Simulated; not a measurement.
## Run report: Al, geometry relaxation

System: Al (Fm-3m, 1 atom in the cell).
Method: DFT, PBE, PAW with the program's default frozen-core files, scalar-relativistic, no spin polarisation.

The structure was built on a prototype by a generator; it need not be a known phase. It belongs to a series of runs on one base structure; here: bulk cell relaxed. Figures and captions count atoms from 1; the log counts them from 0 in places.

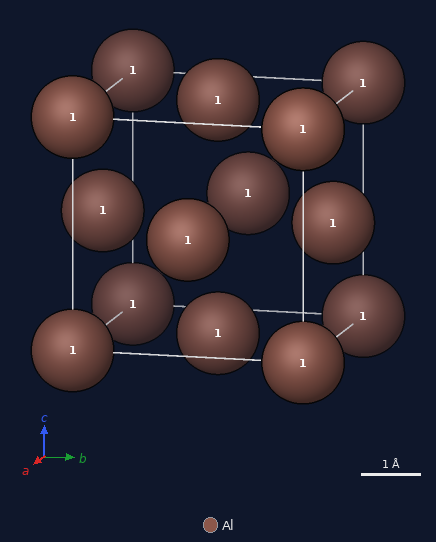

**Figure 1.** The structure as given in the input (spheres-only view of the cell 4 times as large as that of the calculation, set on its symmetry axes, seen slightly off an axis; atoms are numbered from 1 in the order of the input).

The input:
```yaml
crystal:
  lattice:
    - [0.0, 2.0199666694, 2.0199666694]
    - [2.0199666694, 0.0, 2.0199666694]
    - [2.0199666694, 2.0199666694, 0.0]
  atoms:
    - { symbol: Al, position: [0.0, 0.0, 0.0] }
kpoints:
  mp_grid: { grid: [18, 18, 18] }
scf:
  occupations: { method: fermi_dirac, width: 0.08 }
hamiltonian:
  xc: pbe
  pseudopotentials: { kind: paw }
output:
  forces: true
  stress: true
  write_density: true
  write_potential: true
  elf: true
  volumetric_format: npy
relax:
  f_tol: 0.005
  max_steps: 40
  cell: {}
```

Command:
```bash
dft run input.yaml --threads 2 --pin off --max-ram 4096MiB --backend cpu --events-out ev --progress --plain --runs-dir out
```

Output:
```
Engine: dft, x86_64-unknown-linux-gnu
Pseudopotentials: kind: paw
Pseudopotential: Al, paw, valence charge 3, recommended cutoff 420 eV (normal), Al.paw
Functional definition: PBE
  parameter kappa = 0.804
  parameter beta = 0.06672455060314922
  exchange = pbe_x(kappa = kappa, mu = beta*pi^2/3)
  correlation = pbe_c(beta = beta)
Crystal: 1 atoms, lattice volume = 16.484 Å³
Basis set: ecut = 420 eV, 331 PW (Γ), exchange–correlation on 40×40×40 points (8 copies of the dense FFT grid, shifted against one another)
Bands: 6, of which v1, the nominal top of the filled ones, is band 2 counted from 1 (1 counted from 0)
Symmetry: 48 space group operations
Space group: Fm-3m (ITA 225), of the structure as read, at distance tolerance 2.5e-5 Å
k-points: 195 of 5832
Non-local potential: Al, projectors of the file, l = 0: 2, l = 1: 2, l = 2: 1
PAW form: soft (Blöchl's): semilocal exchange-correlation on the pseudo side does not see the compensation charge
PAW one-centre angular grid: Al, 110 points (default); XC on 64 Gauss nodes
Initial density: superposition of atomic densities (neutral atoms: chi_scale 0, normalization atom), corrected by the library's trained network
Initial wavefunctions: pseudopotential atomic-orbital guess
Functional: x = pbe(κ = 0.804, μ = 0.2195149727645171), c = pbe(β = 0.06672455060314922)
SCF iter   1: F=—  HF=-537.504926 eV  |F-HF|=—  |Δ(HF+E_count)|=         —  Δρ=4.67e-4  dr2=1.05e-5  ethr=1.77e-3  ⟨swp⟩=4.7  Hψ=10021  notcnv=0
preconditioner: auto → none  [metal: Δε(μ)=0.004 eV  Ē_g=13.193 eV  σ=0.080 eV  W_gap=0.01  n_scr=0 (ndim 8)  ℏωp=15.8 eV  f_vac=0.000  D(μ)=0.47/eV (n_scr^D=0)]
SCF iter   2: F=—  HF=-537.504970 eV  |F-HF|=—  |Δ(HF+E_count)|=   4.39e-5  Δρ=2.36e-4  dr2=2.47e-6  ethr=3.50e-7  ⟨swp⟩=2.0  Hψ=2992  notcnv=0  defer=1
iter 3 did not close the SCF: its close was put off for the readings that it lacked (scf_convergence_deferred on its scf_iter line)
SCF iter   3: F=-537.504981 eV  HF=-537.504981 eV  |F-HF|=5.18e-10  |Δ(HF+E_count)|=   1.07e-5  Δρ=1.46e-5  dr2=3.12e-8  ethr=8.25e-8  ⟨swp⟩=2.0  Hψ=1402  notcnv=0  defer=1
iter 4 did not close the SCF: its close was put off for the readings that it lacked (scf_convergence_deferred on its scf_iter line)
SCF iter   4: F=-537.504981 eV  HF=-537.504981 eV  |F-HF|=7.38e-10  |Δ(HF+E_count)|=  9.36e-10  Δρ=4.56e-6  dr2=3.58e-9  ethr=1.04e-9  ⟨swp⟩=1.0  Hψ=1111  notcnv=0  defer=1
iter 5 did not close the SCF: its close was put off for the readings that it lacked (scf_convergence_deferred on its scf_iter line)
SCF iter   5: F=-537.504981 eV  HF=-537.504981 eV  |F-HF|=1.24e-11  |Δ(HF+E_count)|=  6.66e-10  Δρ=4.75e-7  dr2=4.30e-11  ethr=1.19e-10  ⟨swp⟩=1.0  Hψ=1111  notcnv=0  defer=1
SCF iter   6: F=-537.504981 eV  HF=-537.504981 eV  |F-HF|=4.55e-13  |Δ(HF+E_count)|=  8.87e-12  Δρ=1.07e-7  dr2=2.21e-12  ethr=1.43e-12  ⟨swp⟩=3.0  Hψ=3408  notcnv=0
SCF 1 converged in 6 iterations: F = -537.504981 eV  dr2 = 2.21e-12
  greatest PAW one-centre occupation: 0.446 electrons in one spin orbital (limit 2), on the Al atom at site 0 (counted from 0), in its partial waves of l = 0
relax step   1: F+E_penalty+E_count = -537.50498064 eV  Δ(F+E_penalty+E_count) = +0.000e0 eV  max|allowed force component| = 0.000e0 eV/Å  Δτ_max = 0.0000 Å  P = +0.060 GPa  Ω = 16.484 Å³  (6 SCF iters, accepted)
Crystal: 1 atoms, lattice volume = 16.498 Å³
Initial density: handed on by an earlier stage of this run
Initial wavefunctions: those handed on with the density
iter 1 solved again at ethr=2.68e-9 eV; its pass at ethr=3.10e-3 eV (dr2=8.05e-8 eV) is discarded
SCF iter   1: F=—  HF=-537.504953 eV  |F-HF|=—  |Δ(HF+E_count)|=         —  Δρ=2.31e-5  dr2=8.83e-8  ethr=2.68e-9  ⟨swp⟩=2.6  Hψ=11015  notcnv=0
preconditioner: auto → none  [metal: Δε(μ)=0.005 eV  Ē_g=13.186 eV  σ=0.080 eV  W_gap=0.01  n_scr=0 (ndim 8)  ℏωp=15.8 eV  f_vac=0.000  D(μ)=0.47/eV (n_scr^D=0)]
SCF iter   2: F=—  HF=-537.504977 eV  |F-HF|=—  |Δ(HF+E_count)|=   2.35e-5  Δρ=1.12e-5  dr2=2.09e-8  ethr=2.68e-9  ⟨swp⟩=1.0  Hψ=1170  notcnv=0
SCF iter   3: F=-537.504976 eV  HF=-537.504976 eV  |F-HF|=1.48e-11  |Δ(HF+E_count)|=   2.58e-8  Δρ=3.70e-7  dr2=9.15e-12  ethr=2.99e-10  ⟨swp⟩=5.1  Hψ=3002  notcnv=0
SCF 2 converged in 3 iterations: F = -537.504976 eV  dr2 = 9.15e-12
relax step   2: F+E_penalty+E_count = -537.50497650 eV  Δ(F+E_penalty+E_count) = +4.139e-6 eV  max|allowed force component| = 0.000e0 eV/Å  Δτ_max = 0.0000 Å  P = -0.007 GPa  Ω = 16.498 Å³  energy of the carried Pulay correction = -6.467e-6 eV  (3 SCF iters, accepted)
Initial wavefunctions: pseudopotential atomic-orbital guess (no wavefunctions were taken with the density)
iter 1 solved again at ethr=3.95e-9 eV; its pass at ethr=3.10e-3 eV (dr2=1.18e-7 eV) is discarded
SCF iter   1: F=—  HF=-537.504961 eV  |F-HF|=—  |Δ(HF+E_count)|=         —  Δρ=1.43e-6  dr2=7.27e-11  ethr=3.95e-9  ⟨swp⟩=3.1  Hψ=13677  notcnv=0
SCF iter   2: F=-537.504985 eV  HF=-537.504985 eV  |F-HF|=4.00e-11  |Δ(HF+E_count)|=   2.36e-5  Δρ=4.73e-7  dr2=3.87e-12  ethr=1.00e-12  ⟨swp⟩=3.9  Hψ=5481  notcnv=0
SCF 3 converged in 2 iterations: F = -537.504985 eV  dr2 = 3.87e-12
relax step   3: F+E_penalty+E_count = -537.50498501 eV  Δ(F+E_penalty+E_count) = -8.508e-6 eV  max|allowed force component| = 0.000e0 eV/Å  Δτ_max = 0.0000 Å  P = -0.007 GPa  Ω = 16.498 Å³  stress off target by 6.69e-3 GPa  SCF on the basis re-selected at this cell (its energy is not comparable with the rows above)  (2 SCF iters)
```

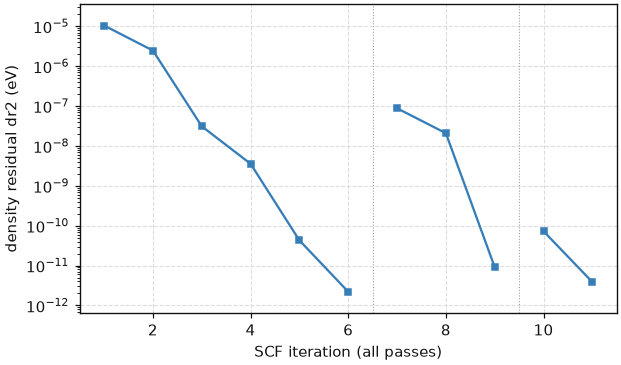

**Figure 2.** Convergence of the self-consistent field: density residual dr2 against the SCF iteration. The dotted lines part the SCF passes of the relaxation: geometry steps, rejected trials and re-solves on a re-selected basis. The passes take 6, 3 and 2 iterations.

```
basis re-selected at this cell: Δ(F+E_penalty+E_count) = -8.508e-6 eV, ΔP = +0.001 GPa vs the last step (what re-selecting the basis moved, of the pressure what is left beyond the Pulay correction that the steps carried, after the strain that the cell walked since its last selection, with what the two solves' SCF thresholds leave and, on support functions, any second-order correction that the steps lacked; it is no measure of the basis error at this ecutwfc). This SCF's stress stands 6.69e-3 GPa from its target on what of the cell is left free (relax.cell.stress_tol is 5.00e-2 GPa) and its largest allowed force component is 0.00e0 eV/Å (relax.f_tol is 5.00e-3 eV/Å): within both
SCF converged after 2 iterations
Free energy (F): -537.504985 eV
Harris-Foulkes:  -537.504985 eV  (|F-HF|=4.00e-11)
Internal energy: -537.495391 eV  (E = F + TS)
E sigma→0 (E₀):  -537.500188 eV
Entropy (-TS):   -0.009594 eV (-9.594 meV/atom)
Fermi energy:    7.932487 eV
--- Per-component energies (eV) ---
  E_band       = 10.578049
  E_kinetic    = 22.774981
  E_local      = 9.899494  (includes V_loc(G=0)·N_el)
  E_nonlocal   = 10.310287
  E_hartree    = 0.104362
  E_xc         = -39.731134
  E_vxc        = -28.956607  (∫ρ·V_xc dr)
  E_paw        = -467.335735  (= ΣΔE_a)
  E_vpaw       = -3.658826  (= ΣTr[D̂ρ^β])
  E_aug_tail   = -0.000002  (compensation charges beyond the density's cutoff)
  E_ewald      = -73.517643
  E_smearing   = -0.009594  (= −TS)
  E_closure    = 0.000000  (closes the sum)
  Σ components = -537.504985   (vs F -537.504985, Δ=0.00e0)
--- Forces (eV/Å), atoms counted from 1 ---
  atom   1  Al    -0.00000000    -0.00000000     0.00000000
  max |Σ_I F_I| component: 3.49e-32 eV/Å
--- Stress (GPa, compression-positive) ---
       -0.006689       0.000000       0.000000
        0.000000      -0.006689       0.000000
        0.000000       0.000000      -0.006689
  P = ⅓ Tr σ = -0.0067 GPa (-0.067 kbar)
--- Band table (eV; the first three rows and the last of 195) ---
  k-point 0: bands = ["-3.1824", "20.4679", "20.4679", "20.4679", "22.0626", "22.0626"]
  k-point 1: bands = ["-3.0985", "18.9961", "20.1780", "20.1780", "22.4813", "22.4813"]
  k-point 2: bands = ["-2.8472", "16.7953", "19.6866", "19.6866", "22.6821", "23.3294"]
  k-point 194: bands = ["6.6642", "7.5874", "7.9335", "9.2792", "22.3661", "23.7406"]
--- Relaxed structure (2 steps of the walk, 2 accepted, 1 SCFs on fresh bases) ---
  F+E_penalty+E_count = -537.50498501 eV   max|allowed force component| = 0.000e0 eV/Å   (the final SCF, on the basis selected at the relaxed cell)
  cell:  # Å, volume = 16.4982 Å³
    - [-2.026952927343768e-34, 2.020547280996448, 2.020547280996448]
    - [2.020547280996448, -6.369215041119489e-35, 2.020547280996448]
    - [2.020547280996448, 2.020547280996448, -2.154337228166158e-34]
  atoms:
    - { symbol: Al, position: [0.0, 0.0, 0.0] }
```

File rho_z.tsv:
```
# z_ang	rho[e/angstrom^3]
# format = dft-planar-average/11
# lattice	-0.000000000	2.020547281	2.020547281
# lattice	2.020547281	-0.000000000	2.020547281
# lattice	2.020547281	2.020547281	-0.000000000
# sites	1
# site	13	0.000000000	0.000000000	0.000000000
0.000000	1.807049e-1
0.142874	1.808128e-1
0.285749	1.811993e-1
0.428623	1.820305e-1
0.571497	1.832975e-1
0.714371	1.844330e-1
0.857246	1.845480e-1
1.000120	1.832117e-1
1.142994	1.808888e-1
1.285868	1.787010e-1
1.428743	1.778062e-1
1.571617	1.787010e-1
1.714491	1.808888e-1
1.857365	1.832117e-1
2.000240	1.845480e-1
2.143114	1.844330e-1
2.285988	1.832975e-1
2.428863	1.820305e-1
2.571737	1.811993e-1
2.714611	1.808128e-1
```

File v_z.tsv:
```
# z_ang	v_es[eV]	v_tot[eV]
# format = dft-planar-average/11
# xc	pbe
# density_cutoff_ev	1680
# datasets	Al=:simpson_from_first_knot:soft
# lattice	-0.000000000	2.020547281	2.020547281
# lattice	2.020547281	-0.000000000	2.020547281
# lattice	2.020547281	2.020547281	-0.000000000
# sites	1
# site	13	0.000000000	0.000000000	0.000000000
0.000000	5.257015e-1	-1.068043e1
0.142874	5.650741e-1	-1.057098e1
0.285749	6.966685e-1	-1.022236e1
0.428623	9.813908e-1	-9.580341e0
0.571497	1.542496e0	-8.561789e0
0.714371	2.496556e0	-7.182671e0
0.857246	3.816033e0	-5.648481e0
1.000120	5.255825e0	-4.167322e0
1.142994	6.463573e0	-2.918703e0
1.285868	7.199048e0	-2.133420e0
1.428743	7.432045e0	-1.886887e0
1.571617	7.199048e0	-2.133420e0
1.714491	6.463573e0	-2.918703e0
1.857365	5.255825e0	-4.167322e0
2.000240	3.816033e0	-5.648481e0
2.143114	2.496556e0	-7.182671e0
2.285988	1.542496e0	-8.561789e0
2.428863	9.813908e-1	-9.580341e0
2.571737	6.966685e-1	-1.022236e1
2.714611	5.650741e-1	-1.057098e1
```

Trajectory as extended XYZ (Å, eV, eV/Å), 3 frames, from step=1 to step=3:
```
1
Lattice="0.0000 2.0200 2.0200 2.0200 0.0000 2.0200 2.0200 2.0200 0.0000" Properties=species:S:1:pos:R:3:forces:R:3 step=1 energy=-537.50498 pressure_GPa=0.06
Al    0.0000    0.0000    0.0000    0.0000   0.0000   0.0000
1
Lattice="0.0000 2.0205 2.0205 2.0205 0.0000 2.0205 2.0205 2.0205 0.0000" Properties=species:S:1:pos:R:3:forces:R:3 step=2 energy=-537.50498 pressure_GPa=-0.01
Al    0.0000    0.0000    0.0000    0.0000   0.0000   0.0000
1
Lattice="0.0000 2.0205 2.0205 2.0205 0.0000 2.0205 2.0205 2.0205 0.0000" Properties=species:S:1:pos:R:3:forces:R:3 step=3 energy=-537.50499 pressure_GPa=-0.01
Al    0.0000    0.0000    0.0000    0.0000   0.0000   0.0000
```

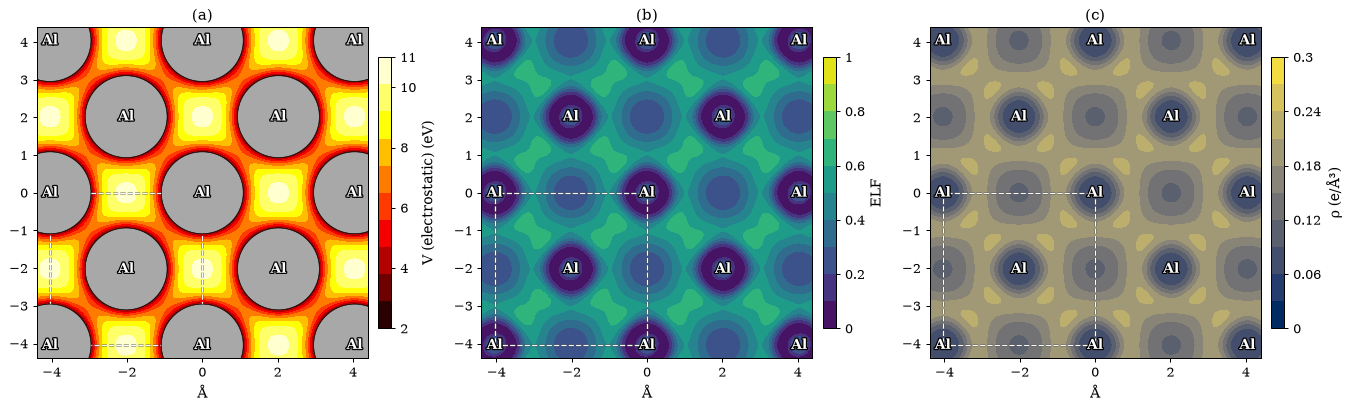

**Figure 3.** (a) electrostatic potential energy of an electron; (b) electron localisation function; (c) valence charge density (pseudo) on the (010) plane of the conventional cell. Grey discs, where drawn, cover atomic cores. Away from the nuclei the density in this plane falls to 0.11 e/Å³ at its lowest. Outside the cores the potential energy rises away from the atoms and is highest about 2.0 Å from the nearest atoms; outside the discs it spans about 8 eV, and its zero is arbitrary. The fields are those of the smooth PAW valence density.

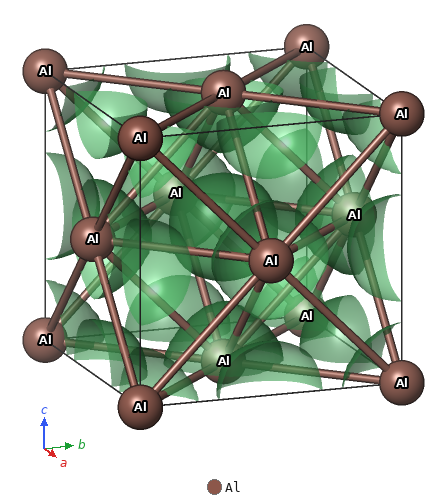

**Figure 4.** Isosurface of the electron localisation function at 0.45 (green), seen slightly off an axis. Core shells and regions of very low density are left out. Sticks mark near contacts. The outline is the cell set on symmetry axes. Profiles from the grid: Al–Al (2.86 Å): the ELF is about 0.60 at the midpoint, which marks nearly free electrons, as in a simple metal.

Key numbers:

```json
{"quantity": "outcome", "value": "converged"}
{"quantity": "space group (tolerance 0.01 Å)", "value": "Fm-3m (225)"}
{"quantity": "electrons treated", "value": "3"}
{"quantity": "free energy", "value": "−537.5050 eV"}
{"quantity": "Fermi energy", "value": "7.932 eV"}
{"quantity": "pressure", "value": "−0.01 GPa"}
{"quantity": "final volume", "value": "16.50 Å³"}
{"quantity": "largest force (length of the vector) at the end", "value": "under 0.001 eV/Å"}
{"quantity": "final cell", "value": "a = 2.857 Å, b = 2.857 Å, c = 2.857 Å, α = 60.00°, β = 60.00°, γ = 60.00°"}
{"quantity": "hardware", "value": "2 threads of Intel Xeon (Sapphire Rapids), 64 GiB of memory available, shared host"}
{"quantity": "wall time", "value": "1.7 s (CPU time 2.6 s)"}
{"quantity": "peak memory", "value": "0.32 GiB"}
```
